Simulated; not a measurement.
# Y2NF2 monolayer: heat capacity C_V against temperature, fitted and tested on a withheld row

System: Y2NF2 monolayer, 1 N, 2 Y and 2 F in the cell. Cell as run: a = 3.464, b = 3.464, c = 33.200 Å, angles 90.0, 90.0, 120.0°, 5 atoms. From the study “Lattice dynamics of Y2NF2 monolayer”.

Method: DFT PBE, scalar-relativistic, plane waves, PAW; PAW set soft_1. Settings shared by all rows: cutoff 420 eV, 12×12×1 k-mesh, 6×6×1 q-mesh, Methfessel-Paxton occupations, smearing width 0.2 eV, PAW set soft 1. Values taken over the cell's volume include its vacuum. The program's warnings: symmetry narrowed by fft grid. The phonon runs are without spin polarisation, although the cell has an odd electron count. In a sheet or slab the interpolated bending branch near Γ is rough, since the rotational sum rule isn't imposed. The starting cell was built on a prototype and not taken from a measurement. These are harmonic frequencies at zero temperature: anharmonic shifts, linewidths and thermal expansion are left out.

Harmonic thermodynamic functions per atom, from the density of states. Interpolated from a 6×6×1 q mesh.

Computed values, one withheld:

| temperature (K) | heat capacity C_V (J/mol-atom/K) |
| --- | --- |
| 0 | 0.00 |
| 100 | 10.72 |
| 200 | 18.89 |
| 300 | 21.84 |
| 400 | ? |
| 500 | 23.73 |
| 600 | 24.08 |
| 700 | 24.30 |
| 800 | 24.45 |
| 900 | 24.55 |
| 1000 | 24.62 |

**Question.** What heat capacity C_V should the row at temperature = 400 K hold? Fit a suitable law to the other rows.

**Law.** At high temperature the harmonic heat capacity approaches 3R as C_V = 3R (1 − Θ²/20T² + b/T⁴), a parabola in 1/T², with Θ the second-moment Debye temperature. Only rows above 0.85 × 3R are used. In symbols, C_V = c0 + c1 w + c2 w², w = 10⁴/T², with heat capacity C_V in J/mol-atom/K.

**Fit.** Least squares on 7 rows gives c0 = 24.9306, c1 = -31.3846 and c2 = 32.1342.

| temperature (K) | w | computed | fit | computed − fit |
| --- | --- | --- | --- | --- |
| 300 | 0.11111 | 21.84 | 21.840 | 0.000 |
| 500 | 0.04 | 23.73 | 23.727 | 0.003 |
| 600 | 0.027778 | 24.08 | 24.084 | -0.004 |
| 700 | 0.020408 | 24.30 | 24.303 | -0.003 |
| 800 | 0.015625 | 24.45 | 24.448 | 0.002 |
| 900 | 0.012346 | 24.55 | 24.548 | 0.002 |
| 1000 | 0.01 | 24.62 | 24.620 | 0.000 |

The intercept, 24.93, stands against 3R = 24.94 J/(mol K). From the linear term, Θ = √(−20 × 10⁴ c1 / c0) = 502 K.

**Prediction.** At temperature = 400 K, w = 0.0625, so the law predicts 23.095 J/mol-atom/K. The computed value is 23.10 J/mol-atom/K, within one unit of its last digit of the prediction. The row lies between fitted rows, so this is an interpolation. The miss is of the size of the rounding of the printed values.

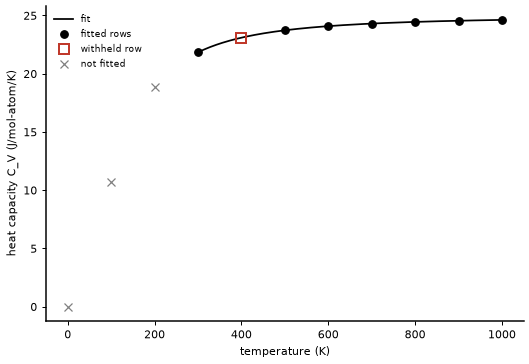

The rows, the fitted law and the withheld row.

Cost of the run (DFPT phonons, PBE, Y2NF2, 5 atoms, k-mesh 12×12×1, cutoff 420 eV, q-mesh 6×6×1): 14 min of wall time on 8 threads of Arm Neoverse V2, shared host.

[Hosts, paths, dates, database ids (printed as entryN), source tags and the programs' standing remarks are cut or masked in the printed files.]
